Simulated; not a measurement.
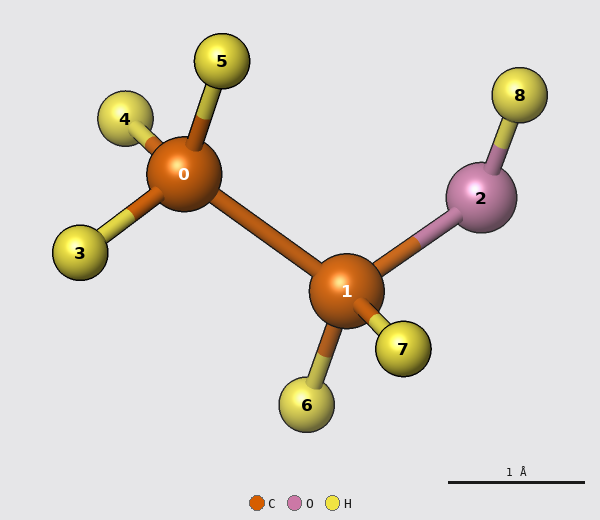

Starting geometry of the run. Atoms are numbered from 0, in the order of the input.

Input file:

```yaml
crystal:
  periodic: [false, false, false]
  atoms:
    - {symbol: C, position_ang: [-0.536351, 0.571572, -0.468353]}
    - {symbol: C, position_ang: [0.307394, -0.599999, -0.015272]}
    - {symbol: O, position_ang: [1.205515, -0.261447, 1.021635]}
    - {symbol: H, position_ang: [-1.181995, 0.285447, -1.302881]}
    - {symbol: H, position_ang: [0.097564, 1.400899, -0.789036]}
    - {symbol: H, position_ang: [-1.181590, 0.928089, 0.340830]}
    - {symbol: H, position_ang: [0.932291, -0.956614, -0.837471]}
    - {symbol: H, position_ang: [-0.337826, -1.437573, 0.285580]}
    - {symbol: H, position_ang: [0.695008, 0.069637, 1.764957]}
basis:
  gaussian: {orbitals: def2-SVP}
hamiltonian: {xc: {name: BLYP}, dispersion: d3bj}
md: {timestep: 1 fs, n_steps: 30, ensemble: nve, temperature: 300, initial_velocities: maxwell_boltzmann, seed: 69}
```

Command:

```sh
dft run in.yaml --threads 2 --pin off --events-out ev --progress --plain --max-ram 32768MiB --backend cpu
```

Output (its end):

```
mean field -4213.42307118 eV, -154.8404419052 hartree, gradient 1.6e-5 eV, S^2 0.000000; 1 other end points of the search recorded, 0 dependent functions left out
the calculation of the forces begins
reference -4213.42331842 eV, -154.8404509910 hartree; 13, 13 occupied and 59, 59 virtual orbitals, 807 factors
md step    30: t =    30.00 fs  T =   110.5 K  F+E_penalty+E_count = -4213.66435284 eV  E_kin = 0.099992 eV  conserved = -4213.56436063 eV  (27 SCF iters, 3 dispersion substeps)
Total energy: -4213.66460008 eV, -154.8493179284 hartree
Atom 0 at    -0.517667     0.567291    -0.459698 Å, force    -1.845903     0.442382    -0.285728 eV/Å
Atom 1 at     0.298589    -0.591210     0.005479 Å, force     0.718890    -1.279178    -1.065121 eV/Å
Atom 2 at     1.196104    -0.260663     0.992434 Å, force     1.363607     0.501846     1.643599 eV/Å
Atom 3 at    -1.065126     0.201677    -1.386029 Å, force     0.028772     0.786824     0.599155 eV/Å
Atom 4 at     0.064105     1.482453    -0.651219 Å, force     0.450422    -0.085109    -0.452712 eV/Å
Atom 5 at    -1.251922     0.934266     0.340227 Å, force     0.289544    -0.644934    -0.682933 eV/Å
Atom 6 at     0.963133    -0.993788    -0.835931 Å, force    -0.764688     0.278045     0.419181 eV/Å
Atom 7 at    -0.341003    -1.444264     0.342010 Å, force    -0.278229    -0.057217    -0.306330 eV/Å
Atom 8 at     0.685917     0.043388     1.766002 Å, force     0.037584     0.057342     0.130888 eV/Å
Dipole moment:    -0.280039     0.049790     0.073136 e Å
```

Self-consistency was reached.

Timing: the run behind this (9 atoms in its input) needed 45 s of wall time on 2 threads (processor not recorded). The program was a development build.
